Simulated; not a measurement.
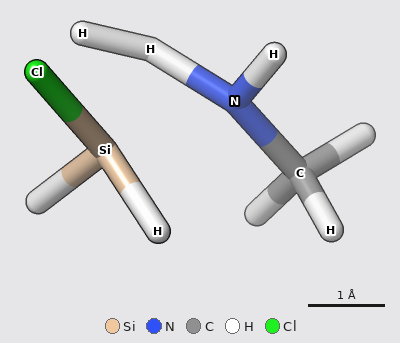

CH$_{8}$ClNSi (coarse preliminary run), before the saddle-point search. The picture is a stick view, seen at a tilt.

The reaction that was planned forms Si1–H8, N2–H7 and breaks Si1–N2, H7–H8 (atoms numbered from 1 in input order).

Theory: RKS PBE0-D4/def2-SVP.

Input
```yaml
crystal:
  periodic: [false, false, false]
  atoms:
    - {symbol: Si, position_ang: [-0.582582, 0.796326, 1.069023]}
    - {symbol: N, position_ang: [0.577769, -0.436718, -0.209934]}
    - {symbol: C, position_ang: [0.024387, -0.947011, -1.449618]}
    - {symbol: H, position_ang: [-1.790252, -0.097408, 1.074193]}
    - {symbol: H, position_ang: [-0.956044, 2.016166, 0.304109]}
    - {symbol: Cl, position_ang: [-0.278158, 1.015869, 3.120920]}
    - {symbol: H, position_ang: [1.206367, 0.676729, 0.212692]}
    - {symbol: H, position_ang: [1.191032, 1.386265, 0.895302]}
    - {symbol: H, position_ang: [0.981302, -1.180035, 0.368074]}
    - {symbol: H, position_ang: [0.760843, -1.561688, -1.992845]}
    - {symbol: H, position_ang: [-0.880741, -1.561378, -1.287177]}
    - {symbol: H, position_ang: [-0.253923, -0.107217, -2.104738]}
basis:
  gaussian: {orbitals: def2-SVP}
hamiltonian: {xc: pbe0, dispersion: d4}
saddle:
  f_tol: 0.04
  max_steps: 70
  order_check: false
  mode_guess:
    - [0.3980, 0.8954, 0.5102]
    - [1.0136, 0.2457, -0.2889]
    - [0.0000, 0.0000, 0.0000]
    - [0.0000, 0.0000, 0.0000]
    - [0.0000, 0.0000, 0.0000]
    - [0.0000, 0.0000, 0.0000]
    - [-0.4512, -1.5474, -1.0070]
    - [-0.9604, 0.4063, 0.7858]
    - [0.0000, 0.0000, 0.0000]
    - [0.0000, 0.0000, 0.0000]
    - [0.0000, 0.0000, 0.0000]
    - [0.0000, 0.0000, 0.0000]
```

**Where does the saddle-point search end?**

The largest move after the best rigid fit is that of Cl6, 0.22 Å. By element the largest moves are Cl 0.22 Å, Si 0.13 Å, H 0.13 Å, N 0.12 Å, C 0.09 Å. Among the contacts that change: Si1–N2 2.122 → 1.882 Å, H7–H8 0.985 → 1.093 Å, N2–H7 1.347 → 1.254 Å, Si1–H7 1.987 → 1.927 Å. Among the angles between lasting bonds that change: H4–Si1–H5 106.7° → 103.4°, H5–Si1–Cl6 117.1° → 120.1°, H4–Si1–Cl6 100.2° → 97.3°. The search converged after 13 steps with a largest force component of 0.0076 eV/Å and a curvature of −10.44 eV/Å² along the mode that it followed.

The structure at the end:

```xyz
12

Si   -0.5108    0.7493    0.9719
N     0.5220   -0.3727   -0.1309
C    -0.0071   -0.9147   -1.3773
H    -1.7659   -0.0906    0.9495
H    -0.9054    1.9783    0.2290
Cl   -0.2696    0.8108    3.0488
H     1.2193    0.6369    0.1298
H     1.1952    1.4394    0.8718
H     0.9641   -1.0937    0.4446
H     0.7576   -1.5038   -1.9040
H    -0.8882   -1.5528   -1.2003
H    -0.3112   -0.0865   -2.0328
```

After the run, drawn alike:

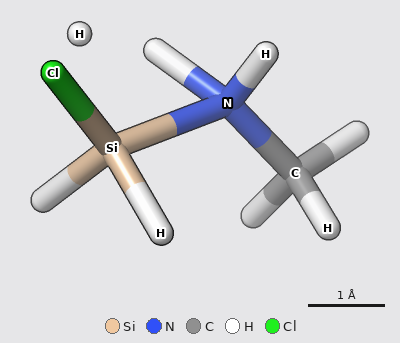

The run behind this (12 atoms in its input) took 62 s (wall time) on 4 threads (processor not recorded). The program was a development build.
